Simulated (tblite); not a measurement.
Run report: C$_{2}$H$_{10}$O$_{2}$Si$_{3}$, geometry relaxation (part 4 of 4)

C$_{2}$H$_{10}$O$_{2}$Si$_{3}$; GFN2-xTB geometry optimisation, gas phase (tblite 0.8.0). It belongs to a series of runs on one base structure; here: H on Si replaced by COCH3.

Geometry of the input (Å):
```
C  -3.1515  -0.4716  0.2831
C  -1.6794  -0.3511  0.4397
O  -0.9730  -1.1749  1.0510
Si -0.8019  1.1468  -0.3258
O  0.5438  0.7660  -1.2159
Si 1.8117  -0.3028  -1.1726
Si 3.0327  -0.1318  0.7910
H  -3.5060  -1.3671  0.7957
H  -3.6527  0.3922  0.7336
H  -3.4213  -0.5461  -0.7716
H  -1.7488  1.8817  -1.1933
H  -0.3860  2.0927  0.7424
H  1.2795  -1.6741  -1.3542
H  2.7069  -0.0175  -2.3317
H  2.1589  -0.2826  1.9930
H  3.6679  1.2088  0.8972
H  4.1121  -1.1567  0.8470
```

Trajectory as extended XYZ, continued
```
17
Properties=species:S:1:pos:R:3:forces:R:3 step=112 energy=-619.84160
C    -2.8042   -0.4447    0.7145    0.0120  -0.0110   0.0050
C    -1.3964   -0.3056    0.2070    0.0000  -0.0200   0.0040
O    -0.5491   -1.1480    0.4204   -0.0140   0.0050  -0.0120
Si   -0.9135    1.2473   -0.8188    0.0210   0.0040   0.0020
O     0.6227    0.9999   -1.1957   -0.0140   0.0040   0.0090
Si    1.8147   -0.1487   -1.1474    0.0270   0.0230  -0.0130
Si    2.6570   -0.3755    0.9802   -0.0130   0.0130  -0.0290
H    -2.9544   -1.3956    1.2208   -0.0010  -0.0120   0.0090
H    -3.0046    0.3736    1.4029   -0.0080   0.0130   0.0010
H    -3.4948   -0.3519   -0.1206    0.0000   0.0010   0.0030
H    -1.7250    1.2901   -2.0318    0.0030   0.0080  -0.0040
H    -0.9940    2.4443    0.0109    0.0080   0.0010   0.0010
H     1.2699   -1.3463   -1.7884   -0.0090  -0.0210  -0.0120
H     2.7328    0.4739   -2.1162    0.0020  -0.0110   0.0040
H     1.7033   -0.7061    2.0389   -0.0200   0.0040   0.0300
H     3.3508    0.8374    1.4468   -0.0010   0.0040   0.0070
H     3.6777   -1.4319    0.9853    0.0060  -0.0030  -0.0030
17
Properties=species:S:1:pos:R:3:forces:R:3 step=115 energy=-619.84212
C    -2.7937   -0.4443    0.7216   -0.0040  -0.0030   0.0050
C    -1.3932   -0.3088    0.1956   -0.0020  -0.0050   0.0010
O    -0.5476   -1.1568    0.3919    0.0060  -0.0080  -0.0050
Si   -0.9147    1.2495   -0.8234    0.0060  -0.0040   0.0000
O     0.6191    0.9995   -1.2058    0.0210   0.0110   0.0030
Si    1.8153   -0.1451   -1.1505   -0.0060  -0.0090  -0.0080
Si    2.6450   -0.3775    0.9818   -0.0140   0.0010   0.0020
H    -2.9358   -1.3932    1.2346   -0.0110   0.0060   0.0180
H    -2.9842    0.3816    1.4041   -0.0120  -0.0130   0.0110
H    -3.4963   -0.3573   -0.1042    0.0070  -0.0030  -0.0030
H    -1.7317    1.2917   -2.0330    0.0080   0.0180  -0.0010
H    -0.9903    2.4433    0.0119    0.0040  -0.0030  -0.0050
H     1.2735   -1.3437   -1.7937    0.0010  -0.0120  -0.0110
H     2.7372    0.4777   -2.1145    0.0080   0.0000   0.0000
H     1.6881   -0.7034    2.0417   -0.0070   0.0030  -0.0010
H     3.3365    0.8339    1.4555    0.0050   0.0110   0.0020
H     3.6659   -1.4352    0.9951   -0.0130   0.0110  -0.0090
17
Properties=species:S:1:pos:R:3:forces:R:3 step=118 energy=-619.84270
C    -2.7907   -0.4462    0.7235   -0.0120   0.0050   0.0170
C    -1.3933   -0.3144    0.1894    0.0100   0.0310  -0.0100
O    -0.5510   -1.1685    0.3718    0.0170  -0.0240   0.0060
Si   -0.9102    1.2511   -0.8194   -0.0130  -0.0200   0.0030
O     0.6218    1.0003   -1.2085    0.0180   0.0000  -0.0030
Si    1.8164   -0.1461   -1.1554   -0.0210  -0.0410   0.0070
Si    2.6368   -0.3750    0.9812    0.0070   0.0190   0.0320
H    -2.9319   -1.3899    1.2460   -0.0050   0.0000   0.0060
H    -2.9810    0.3852    1.3995   -0.0060  -0.0070   0.0090
H    -3.4957   -0.3661   -0.1007   -0.0010  -0.0080  -0.0090
H    -1.7319    1.3053   -2.0254    0.0110   0.0160  -0.0050
H    -0.9796    2.4404    0.0220    0.0040  -0.0010   0.0040
H     1.2756   -1.3497   -1.7934    0.0090   0.0180  -0.0100
H     2.7401    0.4742   -2.1184    0.0070   0.0020  -0.0030
H     1.6795   -0.6967    2.0449    0.0110   0.0120  -0.0320
H     3.3288    0.8405    1.4507   -0.0140  -0.0210  -0.0050
H     3.6592   -1.4321    1.0006   -0.0230   0.0190  -0.0070
17
Properties=species:S:1:pos:R:3:forces:R:3 step=121 energy=-619.84389
C    -2.7815   -0.4465    0.7302    0.0020  -0.0100   0.0170
C    -1.3871   -0.3255    0.1848    0.0030   0.0230  -0.0130
O    -0.5557   -1.1947    0.3454    0.0170  -0.0020   0.0050
Si   -0.8983    1.2474   -0.8091    0.0050   0.0100  -0.0050
O     0.6227    0.9869   -1.2351   -0.0120  -0.0250   0.0040
Si    1.8206   -0.1562   -1.1695    0.0010  -0.0020   0.0030
Si    2.6113   -0.3643    0.9816    0.0050   0.0110  -0.0130
H    -2.9187   -1.3804    1.2703   -0.0070  -0.0200   0.0100
H    -2.9725    0.3960    1.3910   -0.0060   0.0120   0.0070
H    -3.4890   -0.3870   -0.0935   -0.0050   0.0030  -0.0120
H    -1.7428    1.3406   -1.9960    0.0110   0.0010  -0.0190
H    -0.9356    2.4275    0.0477   -0.0010  -0.0070   0.0180
H     1.2976   -1.3614   -1.8184   -0.0030   0.0170   0.0000
H     2.7515    0.4731   -2.1216    0.0000  -0.0100   0.0100
H     1.6384   -0.6753    2.0330    0.0030   0.0120  -0.0170
H     3.3011    0.8527    1.4474   -0.0150  -0.0060   0.0010
H     3.6308   -1.4211    1.0204   -0.0010  -0.0080   0.0030
17
Properties=species:S:1:pos:R:3:forces:R:3 step=124 energy=-619.84421
C    -2.7793   -0.4464    0.7332   -0.0020  -0.0020  -0.0030
C    -1.3846   -0.3258    0.1866   -0.0040  -0.0110   0.0100
O    -0.5538   -1.1959    0.3480    0.0000   0.0240  -0.0070
Si   -0.8968    1.2460   -0.8089   -0.0080   0.0080  -0.0020
O     0.6199    0.9784   -1.2432    0.0000  -0.0040  -0.0010
Si    1.8221   -0.1585   -1.1726    0.0030   0.0070  -0.0030
Si    2.6065   -0.3625    0.9798    0.0010  -0.0140  -0.0110
H    -2.9165   -1.3806    1.2740   -0.0060   0.0030   0.0030
H    -2.9720    0.3982    1.3916    0.0000  -0.0090   0.0000
H    -3.4855   -0.3880   -0.0927    0.0040  -0.0040   0.0090
H    -1.7443    1.3446   -1.9934    0.0100   0.0010  -0.0120
H    -0.9246    2.4236    0.0518   -0.0040  -0.0050   0.0160
H     1.3032   -1.3605   -1.8281   -0.0060  -0.0060  -0.0010
H     2.7527    0.4767   -2.1196    0.0160  -0.0050  -0.0010
H     1.6279   -0.6694    2.0258   -0.0080   0.0030  -0.0020
H     3.2934    0.8520    1.4508    0.0020   0.0240   0.0020
H     3.6249   -1.4198    1.0256    0.0010  -0.0110   0.0020
17
Properties=species:S:1:pos:R:3:forces:R:3 step=127 energy=-619.84450
C    -2.7798   -0.4486    0.7345   -0.0030   0.0070  -0.0050
C    -1.3852   -0.3274    0.1868   -0.0050   0.0060   0.0050
O    -0.5542   -1.1977    0.3439    0.0010   0.0070   0.0010
Si   -0.8939    1.2475   -0.8051   -0.0080  -0.0130   0.0040
O     0.6197    0.9727   -1.2466   -0.0120   0.0150  -0.0030
Si    1.8242   -0.1607   -1.1764   -0.0030  -0.0070  -0.0040
Si    2.6031   -0.3600    0.9770    0.0140   0.0060   0.0220
H    -2.9192   -1.3804    1.2795    0.0090   0.0120  -0.0100
H    -2.9750    0.3990    1.3885    0.0030  -0.0100  -0.0010
H    -3.4840   -0.3937   -0.0934   -0.0010  -0.0070   0.0100
H    -1.7401    1.3539   -1.9901    0.0090   0.0050  -0.0010
H    -0.9134    2.4192    0.0647   -0.0050  -0.0080   0.0050
H     1.3063   -1.3639   -1.8307   -0.0040  -0.0050  -0.0030
H     2.7564    0.4738   -2.1217    0.0140  -0.0010  -0.0060
H     1.6212   -0.6620    2.0223    0.0000   0.0040  -0.0100
H     3.2869    0.8595    1.4462   -0.0070  -0.0100  -0.0080
H     3.6199   -1.4191    1.0292   -0.0010  -0.0010   0.0040
17
Properties=species:S:1:pos:R:3:forces:R:3 step=130 energy=-619.84465
C    -2.7787   -0.4486    0.7349    0.0020  -0.0020   0.0000
C    -1.3848   -0.3283    0.1858   -0.0040   0.0040  -0.0070
O    -0.5541   -1.1995    0.3390    0.0010  -0.0040   0.0090
Si   -0.8931    1.2472   -0.8031    0.0040   0.0010  -0.0010
O     0.6191    0.9719   -1.2497    0.0030   0.0020  -0.0030
Si    1.8241   -0.1621   -1.1784    0.0020   0.0010  -0.0050
Si    2.6021   -0.3579    0.9766   -0.0050   0.0010   0.0010
H    -2.9174   -1.3783    1.2827    0.0110  -0.0040  -0.0010
H    -2.9734    0.4003    1.3866   -0.0030   0.0020   0.0030
H    -3.4837   -0.3981   -0.0921   -0.0060   0.0010   0.0000
H    -1.7401    1.3598   -1.9866    0.0050   0.0060  -0.0030
H    -0.9095    2.4143    0.0731   -0.0050  -0.0050   0.0020
H     1.3064   -1.3651   -1.8336   -0.0040   0.0000   0.0010
H     2.7619    0.4691   -2.1221   -0.0060  -0.0010   0.0020
H     1.6154   -0.6570    2.0174   -0.0030   0.0000   0.0000
H     3.2824    0.8630    1.4451    0.0030  -0.0040  -0.0040
H     3.6165   -1.4187    1.0328    0.0030   0.0010   0.0060
17
Properties=species:S:1:pos:R:3:forces:R:3 step=133 energy=-619.84473
C    -2.7792   -0.4486    0.7342   -0.0050   0.0000  -0.0020
C    -1.3855   -0.3282    0.1849    0.0050  -0.0090   0.0040
O    -0.5549   -1.1997    0.3397   -0.0090   0.0120   0.0020
Si   -0.8931    1.2475   -0.8026    0.0040   0.0040  -0.0080
O     0.6196    0.9729   -1.2481    0.0080  -0.0010  -0.0030
Si    1.8234   -0.1628   -1.1787   -0.0020  -0.0060   0.0090
Si    2.6040   -0.3577    0.9761   -0.0080  -0.0130  -0.0130
H    -2.9158   -1.3787    1.2820    0.0040  -0.0030  -0.0010
H    -2.9755    0.4002    1.3861    0.0030  -0.0050  -0.0030
H    -3.4847   -0.3989   -0.0929   -0.0010  -0.0010   0.0060
H    -1.7375    1.3627   -1.9879    0.0050   0.0040   0.0020
H    -0.9118    2.4126    0.0761   -0.0030  -0.0030   0.0010
H     1.3025   -1.3655   -1.8325    0.0000   0.0040   0.0020
H     2.7615    0.4665   -2.1227   -0.0030   0.0030  -0.0040
H     1.6164   -0.6550    2.0163   -0.0040  -0.0030   0.0050
H     3.2840    0.8624    1.4438    0.0100   0.0110   0.0000
H     3.6198   -1.4177    1.0348   -0.0050   0.0050   0.0030
17
Properties=species:S:1:pos:R:3:forces:R:3 step=136 energy=-619.84483
C    -2.7779   -0.4493    0.7352    0.0010   0.0010  -0.0030
C    -1.3855   -0.3286    0.1822    0.0030  -0.0030   0.0020
O    -0.5552   -1.2006    0.3356   -0.0030   0.0060   0.0000
Si   -0.8910    1.2483   -0.8028    0.0030  -0.0010  -0.0040
O     0.6211    0.9730   -1.2504   -0.0010  -0.0020   0.0040
Si    1.8232   -0.1646   -1.1805   -0.0010   0.0010   0.0090
Si    2.6002   -0.3576    0.9757    0.0040   0.0040  -0.0020
H    -2.9101   -1.3788    1.2852   -0.0020   0.0000  -0.0020
H    -2.9738    0.4003    1.3860    0.0050  -0.0040  -0.0010
H    -3.4862   -0.4025   -0.0895    0.0020  -0.0030   0.0040
H    -1.7319    1.3696   -1.9895   -0.0020   0.0040   0.0000
H    -0.9110    2.4084    0.0826    0.0020   0.0000  -0.0020
H     1.3018   -1.3671   -1.8339    0.0000   0.0040   0.0000
H     2.7607    0.4661   -2.1242   -0.0010  -0.0030  -0.0030
H     1.6111   -0.6522    2.0154   -0.0030   0.0000   0.0020
H     3.2813    0.8644    1.4406   -0.0010  -0.0040  -0.0040
H     3.6161   -1.4168    1.0407   -0.0050   0.0010   0.0000
```

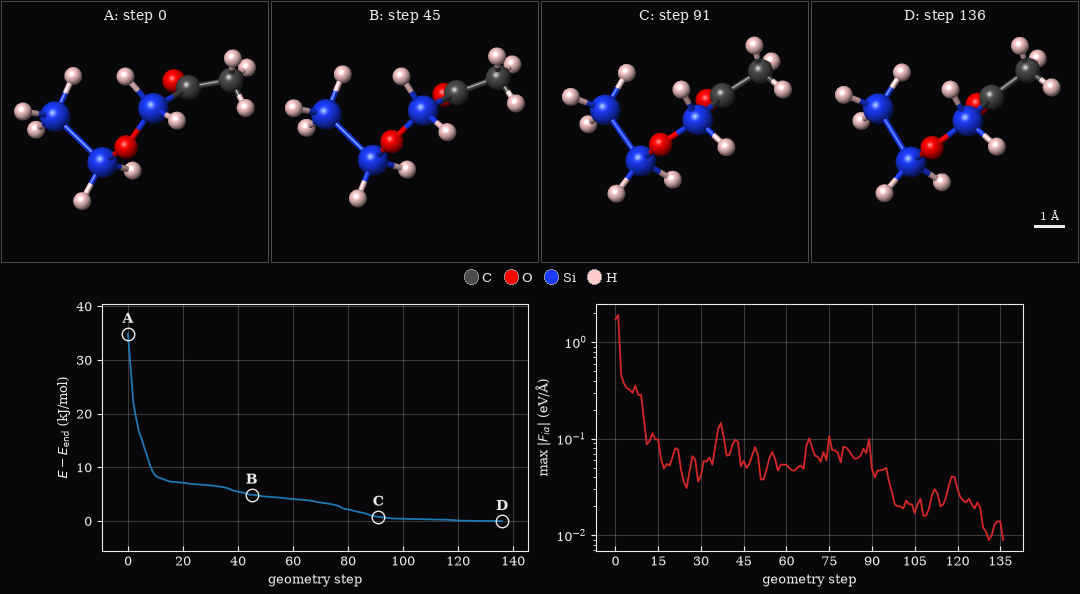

Frames of the relaxation (ball-and-stick view, seen at a tilt) above the curves, on which the letters mark them (steps are counted from 0).

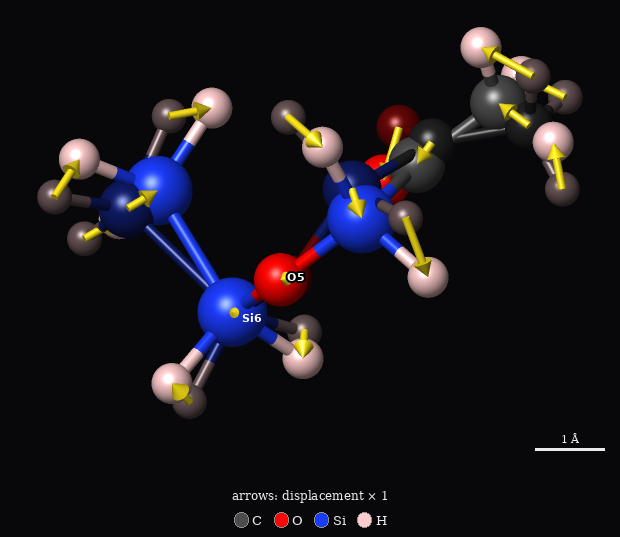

Start (faint) and end (solid) with the displacements as yellow arrows, at true length (ball-and-stick view, seen at a tilt). The two geometries are laid on each other by the best rigid fit. The atom that moves furthest after the best rigid fit is H11 (0.97 Å). Largest moves by element: H 0.97 Å, O 0.82 Å, C 0.59 Å, Si 0.53 Å. Among the contacts that change: Si4–O5 1.658 → 1.601 Å, C2–O3 1.246 → 1.214 Å, Si4–H12 1.486 → 1.460 Å, C2–Si4 1.897 → 1.924 Å. Among the angles that change: O5–Si6–H14 108.4° → 98.1°, C2–Si4–O5 114.3° → 104.2°, H11–Si4–H12 106.5° → 114.8°. The energy falls by 34.9 kJ/mol in 136 geometry steps. Largest force component: 1.7 eV/Å at the start, 0.009 eV/Å at the end. (Atoms are counted from 1 in the order of the input.)

Key numbers

- outcome: converged
- total energy: −619.8448 eV
- hardware: 1 CPU thread, shared host
- wall time: 0.94 s
- peak memory: 0.18 GiB

Hardware: one thread of Arm Neoverse V2. The machine was shared with other jobs.
